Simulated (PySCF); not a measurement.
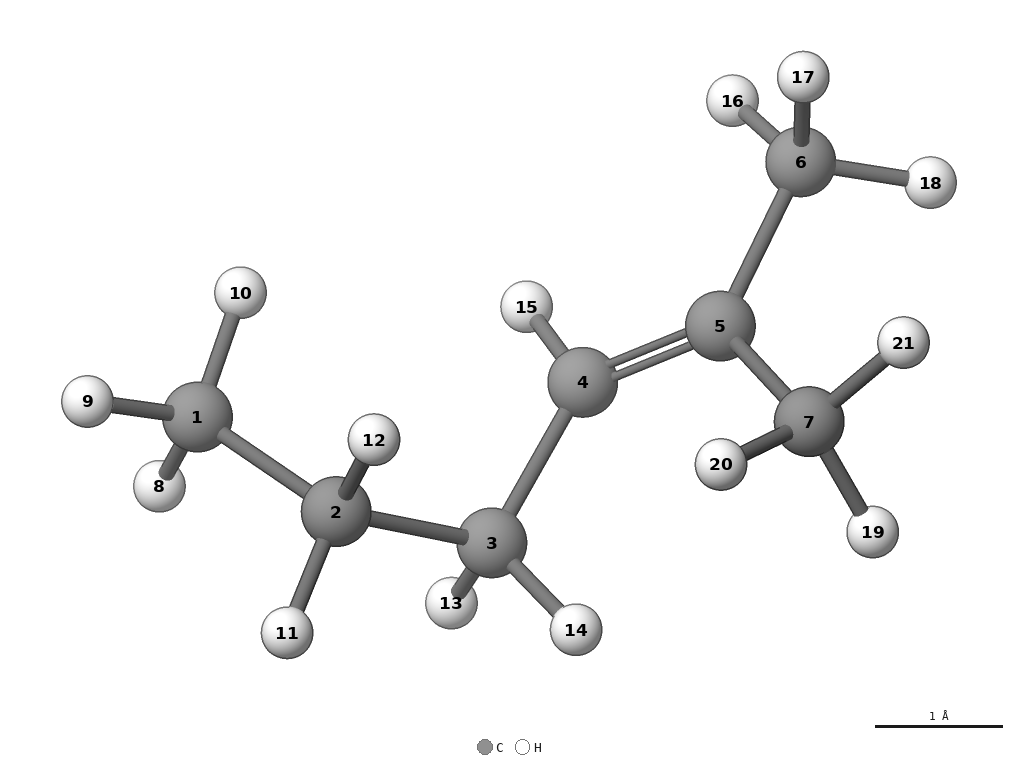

The atoms are numbered. Geometry: an end point of a reaction path computed with GFN2-xTB.

Give the bond lengths. Leave out bonds to hydrogen.

```csv
bond,length (Å),order
C1–C2,1.524,single
C2–C3,1.536,single
C3–C4,1.498,single
C4–C5,1.327,double
C5–C6,1.500,single
C5–C7,1.505,single
```

Cost: the PBE0/pcSseg-1 NMR shielding run behind this (21 atoms in its input) took 28 s of wall time on one thread of Arm Neoverse V1, with a peak memory of 0.87 GiB. The host was shared with other jobs, which can slow a run.
